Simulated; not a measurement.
# SiF− (singlet): trial inputs and their diagnosis at distance Si1–F2 = 1.497 Å

2 inputs are run for SiF− (singlet) as typed; the log has to tell whether the result can be used and what must change.

Computed with an electronic-structure code, Gaussian basis. Level: the settings change from run to run.

35 further runs of the same task are left out: 18 for a known fault of the program, 2 for a mislabelled method, 9 that didn't finish, 6 set aside as unsound or not needed.

## 1. The system

The geometry derives from a PBE0/def2-TZVPD stationary point (not a proven minimum). One bond is set to the value named and the two fragments are kept rigid.

2 atoms, charge -1, spin multiplicity 1.

Atoms are counted from 1 here; the program's logs count them from 0.

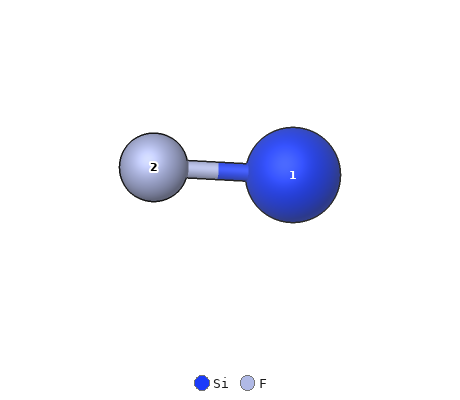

The structure; silicon blue, fluorine light blue; atoms are numbered from 1 in the order of the file.

Geometry (Å):

```
Si    0.00000    0.00000    0.00000
F     0.00000    0.00000    1.49700
```

## 2. Attempt 1

File in.yaml:

```yaml
crystal:
  periodic: [false, false, false]
  atoms:
    - {symbol: Si, position_ang: [0.000000, 0.000000, 0.000000]}
    - {symbol: F, position_ang: [0.000000, 0.000000, 1.497000]}
basis:
  gaussian: {orbitals: aug-cc-pVDZ}
total_charge: -1
magnetization: {spin_polarized: false}
hamiltonian: {xc: hf}
frozen_core: true
output: {orbitals: {seedname: orbitals}}
```

On the command line:

```
$ dft run in.yaml --threads 1 --pin off --events-out ev --progress --plain --max-ram 2393MiB
```

Output:

```text
Error: YAML parse error: error: line 11 column 1: unknown field `frozen_core`, expected one of crystal, accuracy, basis, kpoints, hamiltonian, magnetization, projection, total_charge, correlation, batch, efield, external_charges, scf, relax, neb, saddle, md, ramp, phonons, dielectric, real_time, elastic, magnetic_configurations, gw, evaluate, workflow, output, checkpoint, execution
  --> <input>:11:1
   |
 9 | magnetization: {spin_polarized: false}
10 | hamiltonian: {xc: hf}
11 | frozen_core: true
   | ^ unknown field `frozen_core`, expected one of crystal, accuracy, basis, kpoints, hamiltonian, magnetization, projection, total_charge, correlation, batch, efield, external_charges, scf, relax, neb, saddle, md, ramp, phonons, dielectric, real_time, elastic, magnetic_configurations, gw, evaluate, workflow, output, checkpoint, execution
12 | output: {orbitals: {seedname: orbitals}}
   |
```

It took 0.03 s on 1 thread of Arm Neoverse V2, shared host.

**Diagnosis.** The run was refused. The input holds a key that the program doesn't read here. Cure: remove it or spell it as the reference does.

## 3. Attempt 2

File in.yaml:

```yaml
crystal:
  periodic: [false, false, false]
  atoms:
    - {symbol: Si, position_ang: [0.000000, 0.000000, 0.000000]}
    - {symbol: F, position_ang: [0.000000, 0.000000, 1.497000]}
basis:
  gaussian: {orbitals: aug-cc-pVDZ}
total_charge: -1
magnetization: {spin_polarized: false}
correlation: {method: ccsdtqp, electrons: outside_noble_gas, diis_vectors: 12}
accuracy: high
```

Launched as before.

Output:

```text
Error: YAML parse error: error: line 10 column 23: unknown variant `ccsdtqp`, expected one of mp2, rpa, ccsd, ccsd_t, bccd, bccd_t, ccsdt, ccsdt_q, ccsdt_q_b, ccsdtq, fci, sc_nevpt2, fic_nevpt4_sd, fic_mrcisd_q, fic_mrcisd_q_relaxed
  --> <input>:10:23
   |
 8 | total_charge: -1
 9 | magnetization: {spin_polarized: false}
10 | correlation: {method: ccsdtqp, electrons: outside_noble_gas, diis_vectors: 12}
   |                       ^ unknown variant `ccsdtqp`, expected one of mp2, rpa, ccsd, ccsd_t, bccd, bccd_t, ccsdt, ccsdt_q, ccsdt_q_b, ccsdtq, fci, sc_nevpt2, fic_nevpt4_sd, fic_mrcisd_q, fic_mrcisd_q_relaxed
11 | accuracy: high
   |
```

Wall time 0.03 s (1 thread of Arm Neoverse V2, shared host).

Diagnosis: The run was refused. The method's name isn't one that the program knows. Cure: name one from the list in the message.

## 4. How the runs ended

```
attempt                  level    ended                                                     cause    time
      1         HF/aug-cc-pVDZ  refused  the input holds a key that the program doesn't read here  0.03 s
      2  'ccsdtqp'/aug-cc-pVDZ  refused        the method's name isn't one that the program knows  0.03 s
```

2 refused.
